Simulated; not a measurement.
# CH$_{7}$BInN: what the fields show

Input file:

```
crystal:
  periodic: [false, false, false]
  atoms:
    - symbol: C
      position_ang: [-0.105026, -0.021076, -1.020049]
    - symbol: B
      position_ang: [0.319384, 1.518357, -0.774057]
    - symbol: In
      position_ang: [2.649899, 1.219711, 0.578766]
    - symbol: "N"
      position_ang: [0.376063, 1.834792, 0.768292]
    - symbol: H
      position_ang: [-0.047684, -0.296174, -2.086006]
    - symbol: H
      position_ang: [-1.145530, -0.204876, -0.692928]
    - symbol: H
      position_ang: [0.519700, -0.757357, -0.471624]
    - symbol: H
      position_ang: [-0.288029, 2.363480, -1.417153]
    - symbol: H
      position_ang: [1.552372, 1.662335, -1.204355]
    - symbol: H
      position_ang: [-0.260392, 1.266118, 1.326341]
    - symbol: H
      position_ang: [0.188116, 2.810215, 1.000077]
basis:
  gaussian:
    orbitals: def2-TZVPD
hamiltonian:
  xc: {name: PBE0}
output:
  forces: true
  orbitals: {seedname: orbitals}
```

Launched as:

```sh
dft run input.yaml --threads 2 --pin off --max-ram 4350MiB --events-out events.jsonl --progress --plain --runs-dir runs
```

Geometry: B3LYP-D3(BJ)/def2-SVP; core potentials replace the inner electrons of In.

Method: isolated molecule in a Gaussian basis; Kohn-Sham density functional theory, functional PBE0.

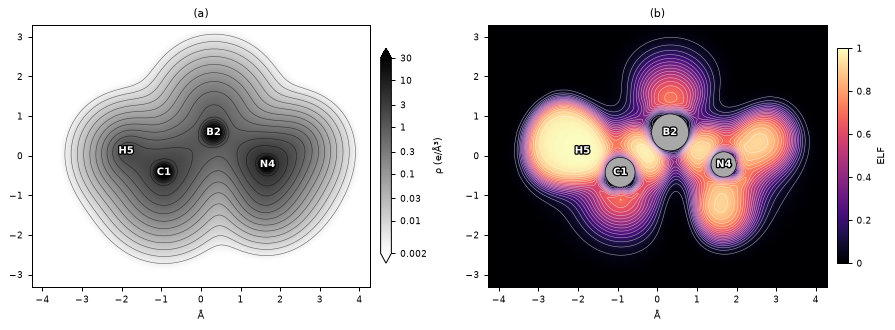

Figure 1. (a) electron density; (b) ELF on the plane of atoms C1, B2 and N4. Grey discs cover the atomic cores in the ELF map.

Q: Describe what can be read from this map.

A: Atoms in the plane: C, B, N and H. B–N (1.58 Å): the density is about 1.3 e/Å³ at the midpoint; the ELF peaks at about 0.95 between the atoms; a polar covalent bond. C–B (1.62 Å): ρ is about 1.3 e/Å³ halfway; the ELF peaks at about 1 between the atoms (a covalent bond). C–H (1.10 Å): the density is about 1.9 e/Å³ at the midpoint; the ELF climbs to about 1 towards the hydrogen, as it does in any bond to H: an ordinary covalent bond to hydrogen.

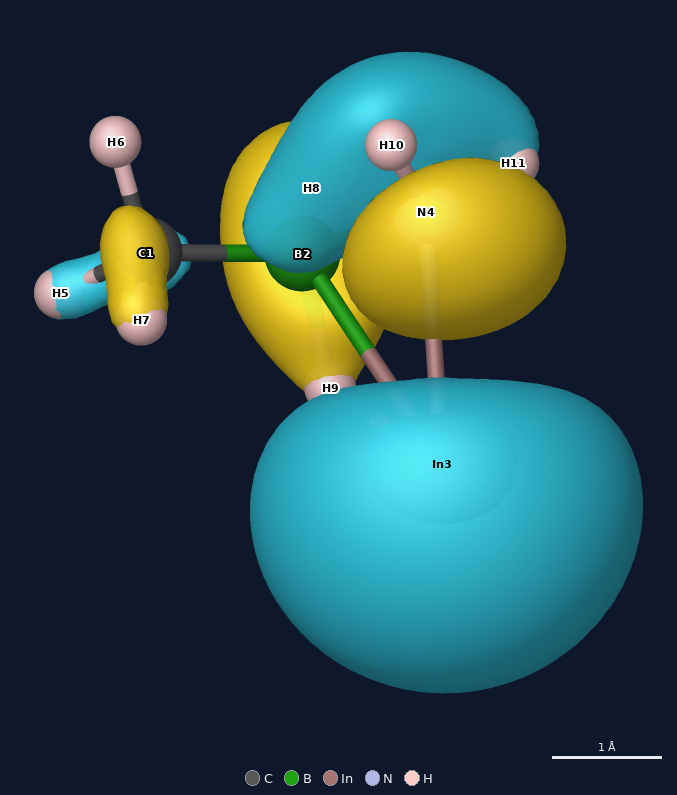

Figure 2. The HOMO at ±0.08 Å⁻³ᐟ² (yellow and cyan are the two phases), seen at a tilt.

Q: Describe this orbital and give its energy.

A: It lies mainly on In3 (about 55 %), N4 (about 30 %) and B2 (about 5 %). Its energy is −7.05 eV.

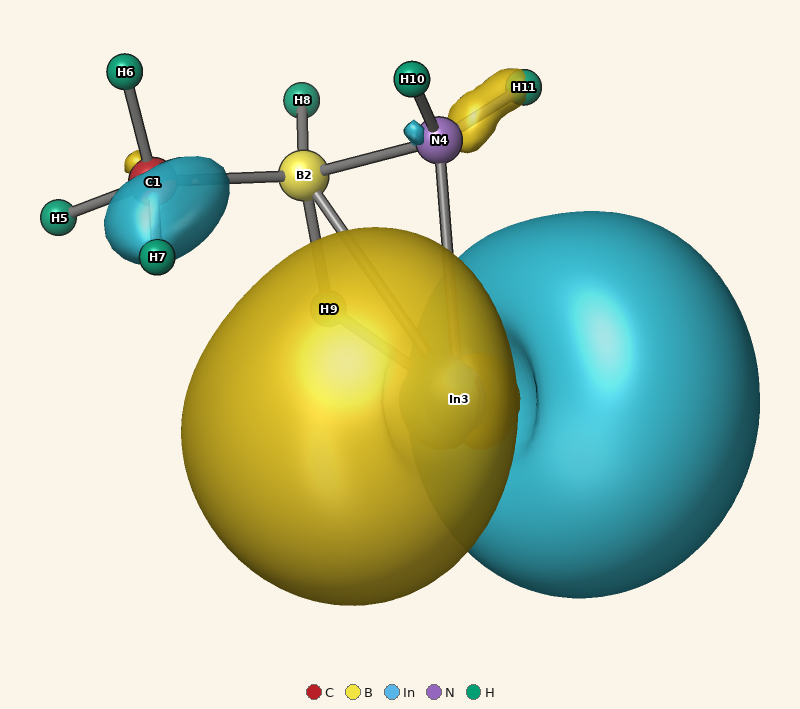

Figure 3. The LUMO at ±0.08 Å⁻³ᐟ² (yellow and cyan are the two phases), seen across its widest extent.

Q: What is the character of this orbital?

A: Its weight (Hirshfeld) is mainly on In3 (about 85 %). Its energy is −1.72 eV.

The run behind this (11 atoms in its input) took 7.5 s of wall time on 2 threads of Arm Neoverse V2. The host was shared with other jobs. The program was a development build.
